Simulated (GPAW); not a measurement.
# Surface energy and work function of K(100) from slabs of 4 to 14 layers (PBE)

How do energy and work function of K(100) films settle with thickness, and what surface energy follows?

Set-up. GPAW 26.7.0, plane waves at 450 eV with PAW setups; symmetric 1×1 slabs cut at the tabulated lattice constant (two decimals; low-temperature values for the alkali metals), atoms at bulk places, 7.5 Å of vacuum on each side, one in-plane mesh for all thicknesses, Fermi-Dirac smearing of 0.1 eV. Energies are extrapolated to zero smearing and count from the program's reference atoms. Functional PBE. The cell's area is 27.353 Å².

What came out, but for one run:

| layers | energy (eV) | work function (eV) |
| --- | --- | --- |
| 4 | −4.4224 | 2.28 |
| 5 | −5.6314 | 2.23 |
| 6 | −6.8425 | 2.26 |
| 7 | −8.0406 | 2.25 |
| 8 | −9.2502 | 2.25 |
| 9 | −10.4568 | 2.25 |
| 10 | −11.6597 | 2.25 |
| 11 | −12.8686 | 2.25 |
| 12 | −14.0721 | 2.25 |
| 14 | ? | ? |

Q: What surface energy do these runs give, and what energy and work function should the 14-layer slab have?

A: A slab of n layers has E(n) = nε + 2Aγ once its middle is bulk-like. A line through n = 6 to 12 has the slope ε = −1.2055 eV a layer and the intercept 2Aγ = 0.3938 eV (r.m.s. residual 2.2 meV). So γ = 0.3938 / (2 × 27.353 Å²) = 0.0072 eV/Å² = 0.12 J/m², with a standard error of under 0.01 J/m² from the scatter about the line. For 14 layers: 0.3938 + 14 × (−1.2055) = −16.483 eV; the run gives −16.485 eV, 1.5 meV under the line. The work function has no such law: from 6 to 12 layers it moves between 2.25 and 2.26 eV (mean 2.25), and the 14-layer slab gives 2.25 eV. The thinnest slab, 4 layers, lies +0.03 eV from that mean.

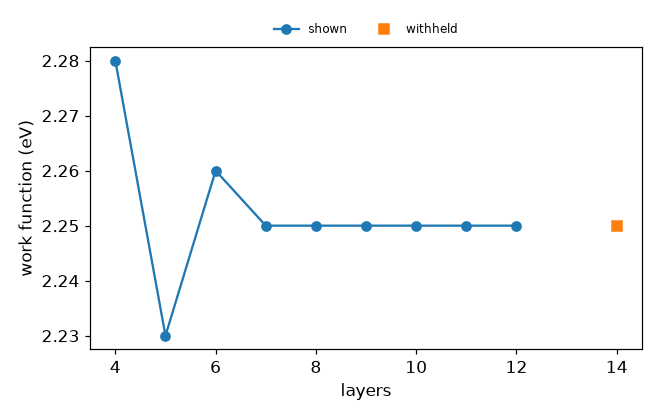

Work function against thickness.

**Limits.** The surfaces are unrelaxed, so γ is an upper bound for this functional and lattice constant. The tabulated lattice constant isn't the functional's own, which strains the slab a little.

Wall times in the study that this comes from, which may hold more runs than are used here (GPAW, whole script, PBE, K, k-mesh 10×10, cutoff 450 eV), all on 1 thread of Arm Neoverse V1, shared host:

| atoms | wall time |
| --- | --- |
| 4 | 3 min |
| 5 | 4.2 min |
| 6 | 9.2 min |
| 7 | 7.9 min |
| 8 | 18 min |
| 9 | 17 min |
| 10 | 49 min |
| 11 | 29 min |
| 12 | 79 min |
| 14 | 2.2 h |
